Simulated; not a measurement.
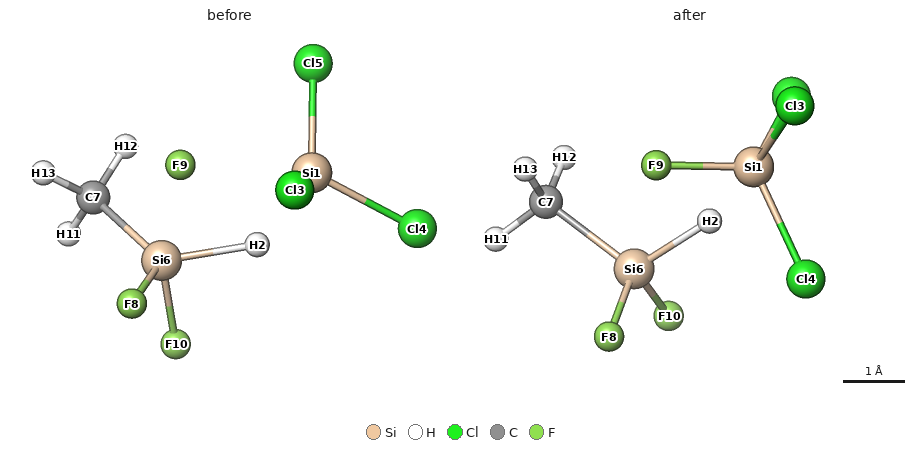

The structure of CH₄Cl₃F₃Si₂ before (left) and after (right) a constrained relaxation, at one scale.

The picture is a ball-and-stick view, seen at a tilt.

The reaction that was planned forms Si1–C7, H2–Si6 and breaks Si1–H2, Si6–C7 (atoms numbered from 1 in input order).

Computed with RKS PBE0-D4/def2-SVP.

Input file:
```yaml
crystal:
  periodic: [false, false, false]
  atoms:
    - {symbol: Si, position_ang: [-0.487800, -0.394800, -2.170300]}
    - {symbol: H, position_ang: [-0.911300, -0.608300, -0.305800]}
    - {symbol: Cl, position_ang: [0.905800, -1.564100, -2.939300]}
    - {symbol: Cl, position_ang: [-2.277700, -1.236600, -2.606200]}
    - {symbol: Cl, position_ang: [-0.622500, 1.537100, -2.586500]}
    - {symbol: Si, position_ang: [0.103600, -0.494500, 0.920800]}
    - {symbol: C, position_ang: [0.452300, 1.134500, 1.784800]}
    - {symbol: F, position_ang: [1.163200, -1.681900, 0.832900]}
    - {symbol: F, position_ang: [1.021300, 0.173500, -0.718000]}
    - {symbol: F, position_ang: [-0.930600, -1.273700, 1.907100]}
    - {symbol: H, position_ang: [0.081900, 1.111700, 2.803600]}
    - {symbol: H, position_ang: [-0.017600, 1.966000, 1.269300]}
    - {symbol: H, position_ang: [1.519400, 1.330800, 1.807400]}
basis:
  gaussian: {orbitals: def2-SVP}
hamiltonian: {xc: pbe0, dispersion: d4}
relax: {f_tol: 0.04, max_steps: 150, escape_saddle: false, constraints: [{distance: [0, 6]}, {distance: [1, 5]}, {distance: [0, 1]}, {distance: [5, 6]}]}
```

Run as
```bash
dft run in.yaml --threads 5 --pin off --events-out ev --progress --plain --max-ram 66560MiB --backend cuda --devices 0, --max-vram 37GiB
```

What changed between the two?

The energy falls by 40.3 kcal/mol in 16 geometry steps. The largest force component left free by the constraints goes from 1.4 to 0.038 eV/Å. The largest move after the best rigid fit is that of Cl4, 1.74 Å. By element the largest moves are Cl 1.74 Å, F 1.23 Å, H 0.75 Å, Si 0.60 Å, C 0.17 Å. Some distances before and after: Si6–F9 1.994 → 2.970 Å, Si1–F9 2.170 → 1.622 Å, Si1–Si6 3.149 → 3.374 Å, Si1–Cl3 1.975 → 2.051 Å. New bonds form: Si1–F9 (2.17 → 1.62 Å). Bond angles that change, for instance: Cl3–Si1–Cl5 122.9° → 103.9°, H2–Si6–F10 91.6° → 106.1°, F8–Si6–F10 95.7° → 107.3°.
